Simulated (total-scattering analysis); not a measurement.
# Coordination and bond angles in glassy 82HfO₂–18SiO₂ (mol %)

The sample is glassy 82HfO₂–18SiO₂ (mol %) at 300 K, 66 atoms in a periodic box. The method: ab initio molecular dynamics, DFT, PBE, plane waves, PAW, Langevin thermostat, no spin, fixed volume, run in the unnamed code. The density is 7.33 g/cm³, the mean pressure −0.7 GPa. All curves are averages over 1.7 ps. Such a short run of a small cell gives bond lengths well, but not slow rearrangements or the number of rare bonds. How it was made: atoms packed at random with minimum distances, then run at 3200, 1980 and 1060 K in turn at this level with a cheaper basis. A quench of picoseconds leaves more of the melt's disorder than a real glass has.

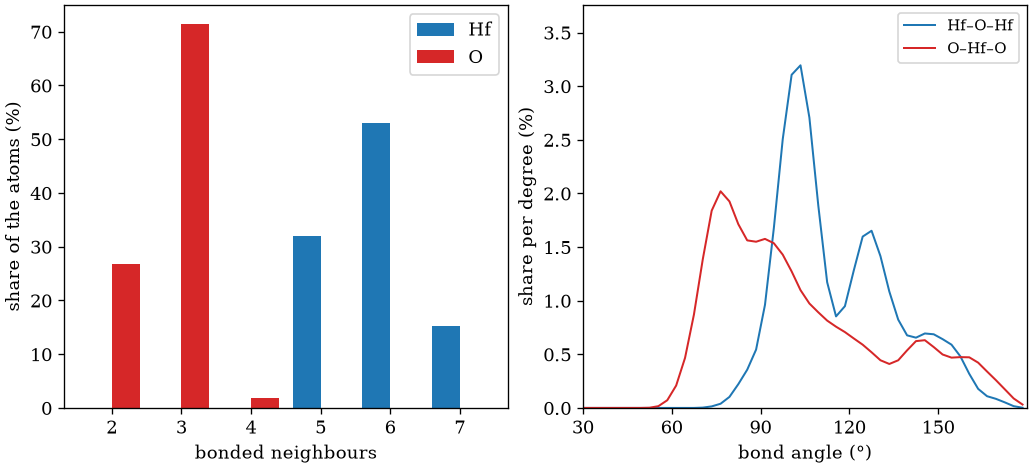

Two atoms count as bonded up to 2.78 Å for Hf–O and 2.08 Å for Si–O, each the first minimum of its pair function. Si has no bars, having too few atoms. 53 % of the Hf atoms have six neighbours (5.83 on average). 71 % of the O atoms have three neighbours (2.75 on average). Four in five Hf–O–Hf angles lie between 94° and 145°. The O–Hf–O angle spreads widely and is most common between 74° and 82°.

Values given without a source come from calculations.

The run (unnamed code, dynamics of 1500 steps, PBE, Hf9Si2O22, 66 atoms, k-mesh 1×1×1, cutoff 420 eV) took 8.5 min on 1 × NVIDIA GB200 (shared by up to 3 runs) with 16 threads of Arm Neoverse V2, shared host.
